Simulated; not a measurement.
## Run report: SnO2, single-point calculation

The run: single-point calculation of SnO2 (disordered cell, 21 atoms in the cell). Method and program: DFT PBE, scalar-relativistic, plane waves, PAW, no spin polarisation.

It belongs to a series of runs on one base structure; here: last frame at 2160 K on a finer mesh. Figures and captions count atoms from 1; the log counts them from 0 in places.

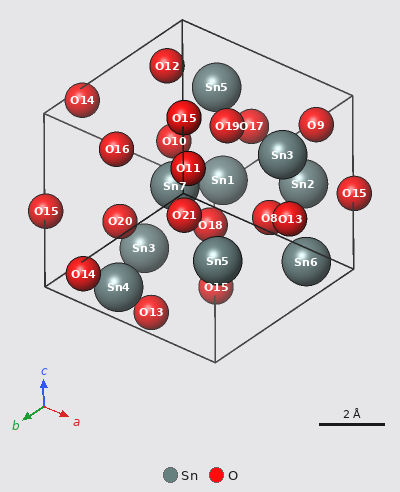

The structure as given in the input (spheres-only view of the cell of the calculation, seen at an oblique angle; atoms are numbered from 1 in the order of the input). An atom can appear more than once, as a periodic image.

## Input
```yaml
crystal:
  lattice:
    - [6.813311, -0.067766, -0.022085]
    - [-0.067766, 6.598165, -0.099438]
    - [-0.022085, -0.099438, 6.378555]
  atoms:
    - { symbol: Sn, position: [0.8031299853, 0.6958195587, 0.8010078613] }
    - { symbol: Sn, position: [0.9507220475, 0.2971153235, 0.6300522121] }
    - { symbol: Sn, position: [0.6013828959, 0.0186032963, 0.4955111831] }
    - { symbol: Sn, position: [0.325497501, 0.8684333969, 0.0694657977] }
    - { symbol: Sn, position: [0.4425640458, 0.2966405439, 0.9646893102] }
    - { symbol: Sn, position: [0.8770560958, 0.189449535, 0.0922262418] }
    - { symbol: Sn, position: [0.3927310426, 0.5404201656, 0.5078813451] }
    - { symbol: O, position: [0.7741202816, 0.3260129649, 0.3747397249] }
    - { symbol: O, position: [0.8188994219, 0.0409564933, 0.7760968333] }
    - { symbol: O, position: [0.4437825975, 0.6088308934, 0.8246959004] }
    - { symbol: O, position: [0.1325630969, 0.126665034, 0.2696567539] }
    - { symbol: O, position: [0.1105266627, 0.2467022683, 0.9167474255] }
    - { symbol: O, position: [0.6351400519, 0.0128152369, 0.1372815128] }
    - { symbol: O, position: [0.0558669524, 0.7922493487, 0.9886532453] }
    - { symbol: O, position: [0.0267195996, 0.0246163979, 0.461655791] }
    - { symbol: O, position: [0.0686330533, 0.5631493135, 0.5878738824] }
    - { symbol: O, position: [0.7614555864, 0.4376217671, 0.954607245] }
    - { symbol: O, position: [0.6929487852, 0.6553837261, 0.4738398148] }
    - { symbol: O, position: [0.4211039163, 0.1958503259, 0.6796874154] }
    - { symbol: O, position: [0.3013933427, 0.8260873969, 0.4153247152] }
    - { symbol: O, position: [0.3430309287, 0.4136520039, 0.2473156743] }
basis:
  ecutwfc: 420
kpoints:
  mp_grid: { grid: [3, 3, 3] }
hamiltonian:
  xc: pbe
scf:
  occupations: { method: fermi_dirac, width: 0.1861 }
output:
  forces: true
  stress: true
  eigenvalues: true
  populations: true
  write_density: true
  write_potential: true
  elf: true
  volumetric_format: npy
```

Run as:
```bash
dft run input.yaml --threads 2 --pin off --max-ram 5120MiB --backend cpu --events-out ev --progress --plain --runs-dir out
```

## The program's output
```
band count auto-derived: 115 (N_el = 182.0; filled up to band 91; 112 by the electrons, moments and atoms)
Engine: dft, x86_64-unknown-linux-gnu
Pseudopotentials: kind: paw
Pseudopotential: Sn, paw, valence charge 14, recommended cutoff 420 eV (normal), Sn.paw
Pseudopotential: O, paw, valence charge 6, recommended cutoff 420 eV (normal), O.paw
Functional definition: PBE
  parameter kappa = 0.804
  parameter beta = 0.06672455060314922
  exchange = pbe_x(kappa = kappa, mu = beta*pi^2/3)
  correlation = pbe_c(beta = beta)
Crystal: 21 atoms, lattice volume = 286.650 Å³
Basis set: ecut = 420 eV, 5599 PW (Γ), exchange–correlation on 96×90×90 points (8 copies of the dense FFT grid, shifted against one another)
Bands: 115, of which v1, the nominal top of the filled ones, is band 91 counted from 1 (90 counted from 0)
Symmetry: 1 space group operations
Space group: P1 (ITA 1), of the structure as read, at distance tolerance 6.6e-5 Å
k-points: 14 of 27 (time reversal used)
Non-local potential: Sn, projectors of the file, l = 0: 2, l = 1: 2, l = 2: 2, l = 3: 2
Non-local potential: O, projectors of the file, l = 0: 2, l = 1: 2, l = 2: 1
PAW form: soft (Blöchl's): semilocal exchange-correlation on the pseudo side does not see the compensation charge
PAW one-centre angular grid: Sn, 590 points (default); XC on 64 Gauss nodes
PAW one-centre angular grid: O, 110 points (default); XC on 64 Gauss nodes
Initial density: superposition of atomic densities (neutral atoms: chi_scale 0, normalization atom), corrected by the library's trained network
Initial wavefunctions: pseudopotential atomic-orbital guess
Functional: x = pbe(κ = 0.804, μ = 0.2195149727645171), c = pbe(β = 0.06672455060314922)
SCF iter   1: F=—  HF=-50097.273569 eV  |F-HF|=—  |Δ(HF+E_count)|=         —  Δρ=7.71e-3  dr2=1.50e-1  ethr=1.77e-3  ⟨swp⟩=5.7  Hψ=6310  notcnv=0  defer=41
preconditioner: auto → LDOS  [insulator: Δε(μ)=0.548 eV  Ē_g=17.950 eV  σ=0.186 eV  W_gap=0.63  n_scr=80 (ndim 8)  ℏωp=29.6 eV  f_vac=0.074  D(μ)=2.31/eV (n_scr^D=6)  ε∞_Penn≈3.7  β→1.0]
SCF iter   2: F=—  HF=-50097.269182 eV  |F-HF|=—  |Δ(HF+E_count)|=   4.39e-3  Δρ=4.72e-3  dr2=7.62e-2  ethr=8.25e-5  ⟨swp⟩=2.0  Hψ=2750  notcnv=0  defer=47
SCF iter   3: F=—  HF=-50097.257283 eV  |F-HF|=—  |Δ(HF+E_count)|=   1.19e-2  Δρ=1.34e-3  dr2=6.10e-3  ethr=4.19e-5  ⟨swp⟩=2.0  Hψ=2384  notcnv=0  defer=47
SCF iter   4: F=—  HF=-50097.256340 eV  |F-HF|=—  |Δ(HF+E_count)|=   9.43e-4  Δρ=3.83e-4  dr2=4.59e-4  ethr=3.35e-6  ⟨swp⟩=2.0  Hψ=2383  notcnv=0  defer=47
SCF iter   5: F=—  HF=-50097.256268 eV  |F-HF|=—  |Δ(HF+E_count)|=   7.25e-5  Δρ=9.69e-5  dr2=2.25e-5  ethr=2.52e-7  ⟨swp⟩=2.0  Hψ=2154  notcnv=0  defer=47
SCF iter   6: F=—  HF=-50097.256292 eV  |F-HF|=—  |Δ(HF+E_count)|=   2.44e-5  Δρ=2.64e-5  dr2=1.64e-6  ethr=1.24e-8  ⟨swp⟩=2.0  Hψ=2265  notcnv=0  defer=45
SCF iter   7: F=—  HF=-50097.256293 eV  |F-HF|=—  |Δ(HF+E_count)|=   4.75e-7  Δρ=8.31e-6  dr2=1.59e-7  ethr=8.99e-10  ⟨swp⟩=2.0  Hψ=2465  notcnv=0  defer=45
SCF iter   8: F=-50097.256293 eV  HF=-50097.256293 eV  |F-HF|=2.76e-9  |Δ(HF+E_count)|=   5.91e-8  Δρ=2.64e-6  dr2=1.68e-8  ethr=5.49e-11  ⟨swp⟩=17.1  Hψ=12881  notcnv=0
SCF 1 converged in 8 iterations: F = -50097.256293 eV  dr2 = 1.68e-8
  greatest PAW one-centre occupation: 0.995 electrons in one spin orbital (limit 2), on the Sn atom at site 1 (counted from 0), in its partial waves of l = 2
SCF converged after 8 iterations
Free energy (F): -50097.256293 eV
Harris-Foulkes:  -50097.256293 eV  (|F-HF|=2.76e-9)
Internal energy: -50096.904246 eV  (E = F + TS)
E sigma→0 (E₀):  -50097.080269 eV
Entropy (-TS):   -0.352047 eV (-16.764 meV/atom)
Fermi energy:    9.005977 eV
--- Per-component energies (eV) ---
  E_band       = -731.307771
  E_kinetic    = 3747.463194
  E_local      = -11522.251983  (includes V_loc(G=0)·N_el)
  E_nonlocal   = 461.920896
  E_hartree    = 5803.825283
  E_xc         = -3690.531161
  E_vxc        = -1968.028450  (∫ρ·V_xc dr)
  E_paw        = -31211.944172  (= ΣΔE_a)
  E_vpaw       = -3058.095000  (= ΣTr[D̂ρ^β])
  E_aug_tail   = 0.033098  (compensation charges beyond the density's cutoff)
  E_ewald      = -13685.419402
  E_smearing   = -0.352047  (= −TS)
  E_closure    = 0.000000  (closes the sum)
  Σ components = -50097.256293   (vs F -50097.256293, Δ=0.00e0)
--- Forces (eV/Å), atoms counted from 1 ---
  atom   1  Sn     2.36820158     1.98310550    -0.63514826
  atom   2  Sn     2.48626457    -2.13300827    -0.42043862
  atom   3  Sn    -0.23816366    -1.28225347    -1.41738427
  atom   4  Sn    -1.65634962    -0.90348270     0.95238968
  atom   5  Sn    -1.50447985     2.40196858     2.25024804
  atom   6  Sn     2.29147842    -0.77808135     1.63938423
  atom   7  Sn    -0.41857376     2.36028678     1.83130155
  atom   8  O     -1.20722375    -1.72549287     0.44380204
  atom   9  O     -2.01259599    -0.61058224    -0.74193135
  atom  10  O      0.48485862    -0.03855726     0.73653962
  atom  11  O     -1.96422998    -1.44465692     1.69322971
  atom  12  O      1.16125739     0.93126341    -1.40545618
  atom  13  O     -0.75944970    -0.03631998     0.81959468
  atom  14  O     -2.10469617    -0.41677509    -0.56924190
  atom  15  O      0.22569165     1.73068583    -0.92773246
  atom  16  O      0.48120751    -0.07033211     0.46021486
  atom  17  O     -1.09036231    -1.29934620    -0.38356360
  atom  18  O     -0.87546905     2.07840171     2.10919954
  atom  19  O      0.51641435     0.10436799    -2.62755713
  atom  20  O      3.16625506    -0.10131838    -0.84712262
  atom  21  O      0.65000388    -0.74985281    -2.96037362
  max |Σ_I F_I| component: 4.61e-5 eV/Å
--- Stress (GPa, compression-positive) ---
       -0.298960      -1.209554       1.854351
       -1.209553       3.528017      -0.061516
        1.854351      -0.061516       1.934217
  P = ⅓ Tr σ = 1.7211 GPa (17.211 kbar)
--- Band table (eV; the first three rows and the last of 14) ---
  k-point 0: bands = ["-13.6947", "-13.4944", "-13.3135", "-13.2795", "-13.2551", "-13.2179", "-13.1969", "-13.1387", "-13.1200", "-13.0952", "-13.0752", "-13.0566", "-13.0249", "-13.0096", "-12.9700", "-12.9500", "-12.9371", "-12.8997", "-12.8764", "-12.7723", "-12.7223", "-12.6352", "-12.6259", "-12.5948", "-12.5758", "-12.5425", "-12.4452", "-12.3962", "-12.3816", "-12.3513", "-12.3432", "-12.3252", "-12.3130", "-12.2784", "-12.2019", "-11.3557", "-10.5452", "-9.6563", "-9.5631", "-9.4619", "-9.1408", "-8.9485", "-8.8633", "-8.4233", "-8.1857", "-8.1343", "-7.7555", "-7.6403", "-6.3597", "-0.0811", "0.1486", "0.8296", "1.0325", "1.6370", "1.8642", "2.6142", "2.9361", "3.1025", "3.1537", "3.6761", "3.7297", "3.8121", "3.9448", "4.1478", "4.4642", "4.6259", "4.8778", "4.9361", "5.0342", "5.2985", "5.3665", "5.5762", "5.6698", "5.7733", "5.9126", "6.0530", "6.1050", "6.3297", "6.4040", "6.4447", "6.5544", "6.8048", "6.9299", "7.0832", "7.1601", "7.3370", "7.4528", "7.6180", "7.8121", "8.2379", "8.3819", "9.5219", "9.8553", "10.3232", "11.4117", "11.6321", "11.9516", "12.4213", "12.7323", "12.9616", "13.3525", "13.4092", "14.0014", "14.1672", "14.4521", "15.2262", "15.3733", "15.6142", "15.8584", "16.1946", "16.3605", "16.6334", "16.9245", "17.2157", "17.3785"]
  k-point 1: bands = ["-13.7149", "-13.4915", "-13.3328", "-13.2826", "-13.2654", "-13.2074", "-13.1713", "-13.1295", "-13.1079", "-13.0854", "-13.0731", "-13.0409", "-13.0159", "-12.9925", "-12.9778", "-12.9608", "-12.9393", "-12.8968", "-12.8773", "-12.7767", "-12.7195", "-12.6589", "-12.6119", "-12.6061", "-12.5760", "-12.5400", "-12.4566", "-12.3978", "-12.3858", "-12.3522", "-12.3372", "-12.3181", "-12.3125", "-12.2780", "-12.2015", "-11.2708", "-10.5652", "-9.8248", "-9.6146", "-9.4268", "-9.1913", "-9.0775", "-8.6995", "-8.5238", "-8.2023", "-7.9999", "-7.7519", "-7.5664", "-6.3169", "-0.0560", "0.2427", "0.8602", "1.1225", "1.4923", "1.8232", "2.5426", "3.0361", "3.1476", "3.3474", "3.4030", "3.6238", "3.7839", "3.9195", "4.1438", "4.4429", "4.6762", "4.7847", "4.8995", "5.0562", "5.2003", "5.3715", "5.5560", "5.6614", "5.7550", "5.8650", "6.0663", "6.1744", "6.3420", "6.4625", "6.5509", "6.5945", "6.7614", "6.8925", "7.0008", "7.1762", "7.4196", "7.5775", "7.7218", "8.0694", "8.2445", "8.4311", "9.4042", "9.8389", "10.2519", "11.2364", "11.4970", "12.0933", "12.2980", "12.5523", "12.6649", "13.4107", "13.4800", "13.8489", "14.4078", "14.6109", "14.9496", "15.2617", "15.5525", "15.7459", "16.2692", "16.3705", "16.7296", "16.9890", "17.1159", "17.4925"]
  k-point 2: bands = ["-13.6927", "-13.5226", "-13.3063", "-13.2738", "-13.2553", "-13.2215", "-13.2032", "-13.1392", "-13.1107", "-13.0966", "-13.0841", "-13.0523", "-13.0359", "-13.0064", "-12.9685", "-12.9460", "-12.9078", "-12.8935", "-12.8731", "-12.7677", "-12.7230", "-12.6372", "-12.6232", "-12.6000", "-12.5638", "-12.5472", "-12.4440", "-12.3961", "-12.3824", "-12.3512", "-12.3444", "-12.3205", "-12.3133", "-12.2802", "-12.2018", "-11.3368", "-10.5392", "-9.8128", "-9.6269", "-9.4462", "-9.0949", "-8.9425", "-8.7906", "-8.4064", "-8.2465", "-8.0599", "-7.7744", "-7.6199", "-6.3699", "-0.0953", "0.1819", "0.8634", "1.2170", "1.4600", "2.0835", "2.5839", "2.7159", "3.1058", "3.3595", "3.6378", "3.7242", "3.8719", "4.0220", "4.2624", "4.3614", "4.4960", "4.7682", "4.8742", "5.0646", "5.1142", "5.3284", "5.4962", "5.5980", "5.7329", "5.8333", "5.9049", "6.1595", "6.2894", "6.3571", "6.4812", "6.6575", "6.7975", "6.9507", "7.1573", "7.2393", "7.4043", "7.5741", "7.6826", "8.1088", "8.2392", "8.4992", "9.3276", "9.6973", "10.2741", "11.0954", "11.5496", "12.0393", "12.3919", "12.6900", "12.8987", "13.3411", "13.5950", "13.9338", "14.4559", "14.5824", "15.2203", "15.3560", "15.5626", "16.0049", "16.1092", "16.3488", "16.7831", "16.9121", "17.1357", "17.3069"]
  k-point 13: bands = ["-13.7148", "-13.5261", "-13.3408", "-13.2782", "-13.2491", "-13.2084", "-13.1728", "-13.1428", "-13.1080", "-13.0846", "-13.0822", "-13.0388", "-13.0047", "-12.9851", "-12.9618", "-12.9413", "-12.9396", "-12.8967", "-12.8666", "-12.7697", "-12.7270", "-12.6629", "-12.6103", "-12.5927", "-12.5729", "-12.5416", "-12.4564", "-12.3971", "-12.3862", "-12.3473", "-12.3447", "-12.3173", "-12.3099", "-12.2787", "-12.2019", "-11.2139", "-10.5384", "-9.8726", "-9.7007", "-9.5559", "-9.2217", "-9.1220", "-8.8168", "-8.4239", "-8.0872", "-7.9562", "-7.7079", "-7.5170", "-6.3248", "-0.1293", "0.6647", "0.8055", "1.2336", "1.4842", "2.0517", "2.3381", "2.8795", "3.0118", "3.1743", "3.3029", "3.6279", "3.7503", "3.9180", "4.2282", "4.4182", "4.6037", "4.7698", "4.8967", "4.9681", "5.2234", "5.3501", "5.5133", "5.5781", "5.7152", "5.8985", "5.9813", "6.1752", "6.3288", "6.3990", "6.5529", "6.6954", "6.7743", "6.9688", "7.1096", "7.2335", "7.4113", "7.6113", "7.7274", "8.1868", "8.3226", "8.6246", "9.5549", "9.8295", "10.0631", "11.0196", "11.6040", "11.7336", "12.0533", "12.4791", "12.9342", "13.2588", "13.4159", "13.6216", "14.4124", "14.7732", "15.0448", "15.2127", "15.6729", "16.1340", "16.3912", "16.4899", "16.6633", "16.9577", "17.4305", "17.5223"]
--- Löwdin populations: 21 sites ---
  site symbol       q [e]
     0     Sn     12.5341
     1     Sn     12.4129
     2     Sn     12.6508
     3     Sn     12.7580
     4     Sn     12.5404
     5     Sn     12.3183
     6     Sn     12.3987
     7      O      6.7193
     8      O      6.7352
     9      O      6.7400
    10      O      6.3824
    11      O      6.7601
    12      O      6.7372
    13      O      6.7496
    14      O      6.3772
    15      O      6.7242
    16      O      6.7570
    17      O      6.6434
    18      O      6.7518
    19      O      6.6503
    20      O      6.7493
  spilling = 0.004998 (of n_electrons = 182.000000)
```

## File populations.tsv
```
# site	symbol	l	j	q
# orbitals = lowdin
# n_electrons = 182.000000
# spilling = 0.004998
0	Sn	0_5S	-	1.143116
0	Sn	1_5P	-	1.399243
0	Sn	2_4D	-	9.991775
1	Sn	0_5S	-	0.987725
1	Sn	1_5P	-	1.436784
1	Sn	2_4D	-	9.988411
2	Sn	0_5S	-	1.225076
2	Sn	1_5P	-	1.431320
2	Sn	2_4D	-	9.994408
3	Sn	0_5S	-	1.358037
3	Sn	1_5P	-	1.409646
3	Sn	2_4D	-	9.990304
4	Sn	0_5S	-	1.072929
4	Sn	1_5P	-	1.478739
4	Sn	2_4D	-	9.988726
5	Sn	0_5S	-	0.923246
5	Sn	1_5P	-	1.406097
5	Sn	2_4D	-	9.988988
6	Sn	0_5S	-	0.974759
6	Sn	1_5P	-	1.436958
6	Sn	2_4D	-	9.986958
7	O	0_2S	-	1.801237
7	O	1_2P	-	4.918064
8	O	0_2S	-	1.801044
8	O	1_2P	-	4.934201
9	O	0_2S	-	1.802602
9	O	1_2P	-	4.937419
10	O	0_2S	-	1.840556
10	O	1_2P	-	4.541810
11	O	0_2S	-	1.769333
11	O	1_2P	-	4.990771
12	O	0_2S	-	1.821572
12	O	1_2P	-	4.915674
13	O	0_2S	-	1.770086
13	O	1_2P	-	4.979495
14	O	0_2S	-	1.856325
14	O	1_2P	-	4.520907
15	O	0_2S	-	1.797199
15	O	1_2P	-	4.926993
16	O	0_2S	-	1.762651
16	O	1_2P	-	4.994364
17	O	0_2S	-	1.854835
17	O	1_2P	-	4.788552
18	O	0_2S	-	1.769408
18	O	1_2P	-	4.982361
19	O	0_2S	-	1.830989
19	O	1_2P	-	4.819349
20	O	0_2S	-	1.746335
20	O	1_2P	-	5.002976
```

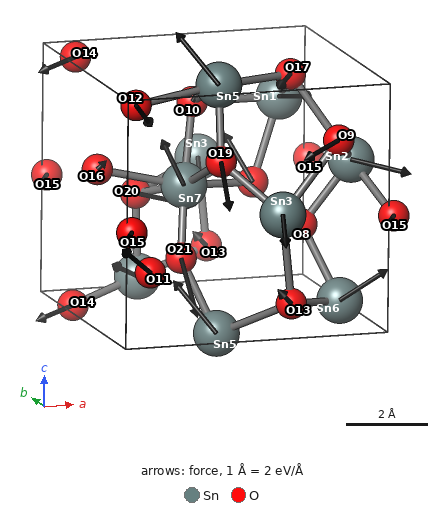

Forces on the atoms as black arrows (ball-and-stick view of the cell of the calculation, seen slightly off an axis; atoms are numbered from 1 in the order of the input). The largest act on Sn5 (3.62 eV/Å); Sn2 (3.30 eV/Å); O20 (3.28 eV/Å); Sn1 (3.15 eV/Å), among others. The geometry is not a stationary point of this energy.

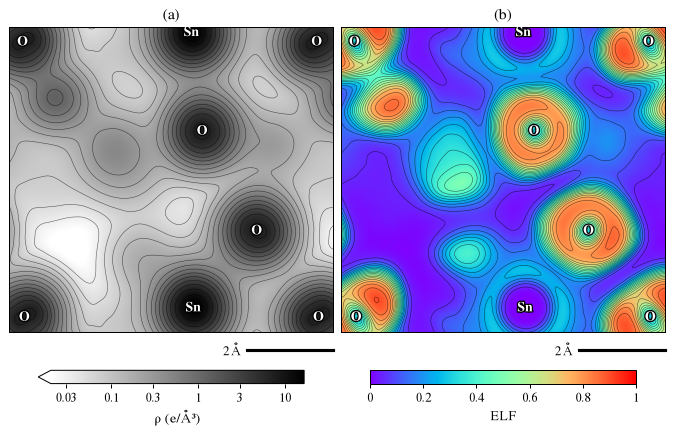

(a) valence electron density; (b) ELF on the (010) plane of the calculation cell. Away from the nuclei the density in this plane falls to 0.01 e/Å³ at its lowest. The fields are those of the smooth PAW valence density.

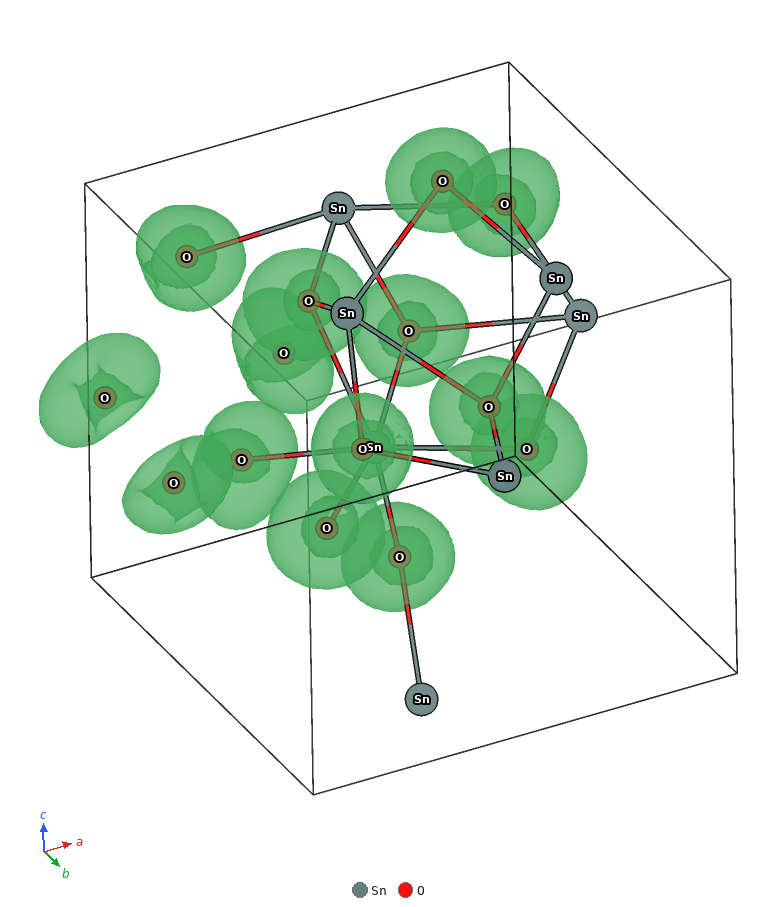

Isosurface of the electron localisation function at 0.75 (green), seen at an oblique angle. Only the valence region is drawn (cores and ρ < 0.01 e/Å³ removed). Sticks mark near contacts. The outline is the calculation cell. Along the contacts the grid gives the following. Sn–O (1.86 Å): the ELF is about 0.25 at the midpoint. Sn–O (1.92 Å): the ELF is about 0.25 at the midpoint.

## Results in brief

| quantity | value |
| --- | --- |
| outcome | converged |
| electrons treated | 182 |
| free energy | −50097.2563 eV |
| Fermi energy | 9.006 eV |
| gap on the k-point mesh | 0.49 eV |
| pressure | 1.72 GPa |
| largest force (length of the vector) | 3.619 eV/Å |
| hardware | 2 threads of Intel Xeon @ 2.50GHz (Skylake/Cascade Lake), 189 GiB of memory available, shared host |
| wall time | 62 s (CPU time 2 min) |
| peak memory | 0.86 GiB |
